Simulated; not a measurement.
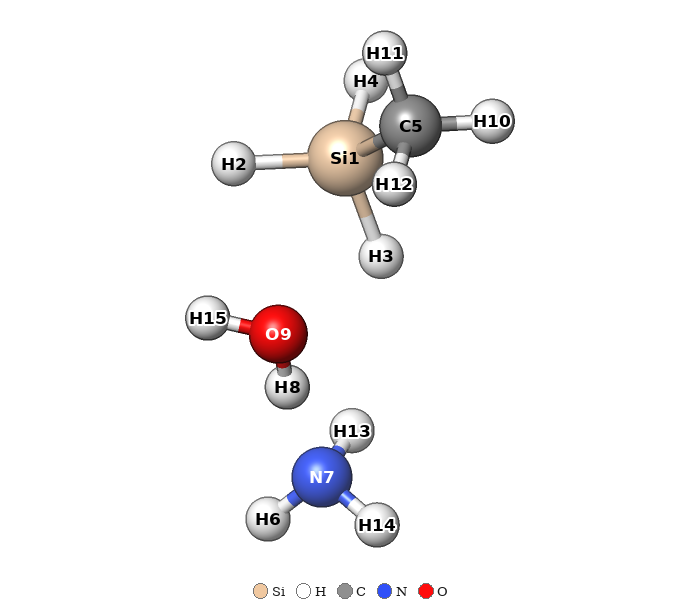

Computed geometry: PBE0-D4/def2-TZVP optimisation.

List the bonds and their lengths.

```
  bond  length (Å)
Si1–H2       1.487
Si1–H3       1.490
Si1–H4       1.492
Si1–C5       1.864
C5–H10       1.092
C5–H11       1.092
C5–H12       1.091
 H6–N7       1.012
N7–H13       1.013
N7–H14       1.013
 H8–O9       0.979
O9–H15       0.959
```

Cost: the PBE0-D4/def2-TZVP run behind this (15 atoms in its input) took 2.7 min of wall time on 8 threads of Arm Neoverse V1. The host was shared with other jobs. The program was a development build.
